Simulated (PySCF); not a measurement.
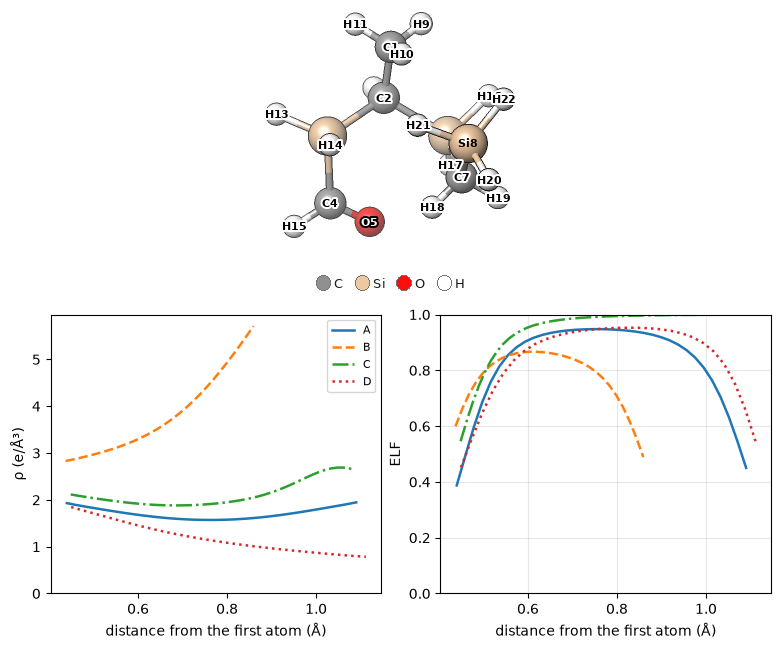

C4H14OSi3 (SMILES C[C@H]([SiH2]C=O)[SiH2]C[SiH3]). Total electron density and ELF along straight lines between neighbouring atoms. The curves leave out the atomic cores. The structure is drawn too.

Geometry: GFN2-xTB.

Level of theory: PySCF, PBE0/pcSseg-1, SCF density, gas phase, non-relativistic.

```yaml
atoms:
  - { symbol: C, position_ang: [-0.7323, -1.3862, 1.6015] }
  - { symbol: C, position_ang: [-1.1347, -0.1248, 0.8344] }
  - { symbol: Si, position_ang: [-1.7164, -0.5566, -0.9142] }
  - { symbol: C, position_ang: [-1.8816, 1.0977, -1.8654] }
  - { symbol: O, position_ang: [-1.2637, 2.0893, -1.5670] }
  - { symbol: Si, position_ang: [0.2381, 1.2227, 0.9237] }
  - { symbol: C, position_ang: [1.5886, 1.0093, -0.3942] }
  - { symbol: Si, position_ang: [2.5929, -0.5982, -0.3695] }
  - { symbol: H, position_ang: [-0.4757, -1.1439, 2.6310] }
  - { symbol: H, position_ang: [0.1315, -1.8604, 1.1418] }
  - { symbol: H, position_ang: [-1.5455, -2.1112, 1.6192] }
  - { symbol: H, position_ang: [-1.9927, 0.3114, 1.3591] }
  - { symbol: H, position_ang: [-3.0344, -1.2067, -0.9631] }
  - { symbol: H, position_ang: [-0.7657, -1.3660, -1.6841] }
  - { symbol: H, position_ang: [-2.5608, 1.1374, -2.7436] }
  - { symbol: H, position_ang: [0.8649, 1.0563, 2.2511] }
  - { symbol: H, position_ang: [-0.3566, 2.5601, 0.9075] }
  - { symbol: H, position_ang: [1.1479, 1.1386, -1.3817] }
  - { symbol: H, position_ang: [2.2801, 1.8425, -0.2682] }
  - { symbol: H, position_ang: [3.7463, -0.4773, -1.2688] }
  - { symbol: H, position_ang: [1.7775, -1.7290, -0.8316] }
  - { symbol: H, position_ang: [3.0819, -0.8856, 0.9817] }
```

Question: Which curve belongs to which contact (C–C, C–H, C–O and C–Si)? The first atom named is at distance zero.

Answer: Curve A: C–C (1.53 Å): ρ at the midpoint is about 1.6 e/Å³; the ELF peaks at about 0.95 between the atoms; a shared electron pair. Curve B: C–O (1.21 Å): ρ is about 3.3 e/Å³ halfway; the ELF peaks at about 0.85 between the atoms: a multiple bond. Curve C: C–H (1.09 Å): ρ is about 2 e/Å³ halfway; the ELF climbs to about 1 towards the hydrogen, as it does in any bond to H; a covalent bond by its length. Curve D: C–Si (1.89 Å): ρ at the midpoint is about 0.92 e/Å³; the ELF peaks at about 0.95 between the atoms, as expected for a shared electron pair.

The PBE0/pcSseg-1 NMR shielding run behind this (22 atoms in its input) took 1.9 min (wall time) on one thread of Arm Neoverse N1, with a peak memory of 1.1 GiB. The host was shared with other jobs, which can slow a run.
